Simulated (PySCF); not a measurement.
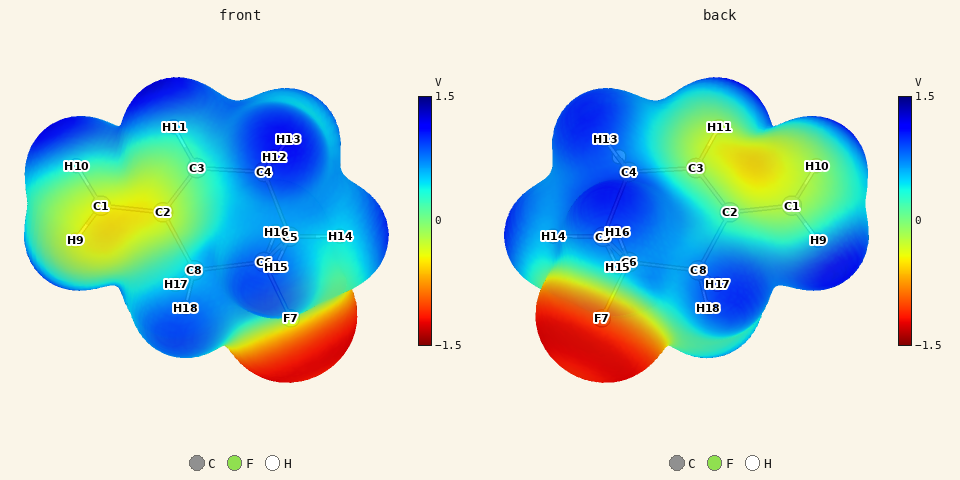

C7H10F (doublet). The molecular electrostatic potential painted on the density surface at 0.004 e/bohr³, seen from the front and from behind; the colour scale runs from red (negative) to blue (positive).

Geometry: GFN2-xTB.

Computed with UKS B3LYP, pcH-1 on C F H, non-relativistic, mean-field spin-orbit, GIAO in PySCF.

```xyz
18

C     2.5389    0.1111    0.3453
C     1.1826   -0.0114    0.1608
C     0.5935   -1.2197   -0.1583
C    -0.8616   -1.4163   -0.3929
C    -1.6950   -0.2366    0.0992
C    -1.0295    1.0560   -0.3483
F    -1.8361    2.1348   -0.0226
C     0.3213    1.2176    0.3331
H     2.9869    1.0567    0.5883
H     3.1924   -0.7371    0.2556
H     1.2254   -2.0859   -0.2869
H    -1.1944   -2.3386    0.0930
H    -1.0292   -1.5589   -1.4694
H    -2.7112   -0.2895   -0.2943
H    -1.7510   -0.2429    1.1894
H    -0.9265    1.0813   -1.4412
H     0.8366    2.0948   -0.0621
H     0.1481    1.3909    1.3997
```

**Describe the electrostatic potential map.**

The most negative region (about −1.3 V) lies over F7, the most positive (about +1.2 V) over H9, H10 and H11.

Run time: the PySCF run behind this (18 atoms in its input) took 72 s on one thread of Arm Neoverse V2, with a peak memory of 0.97 GiB. The host was shared with other jobs, which can slow a run.
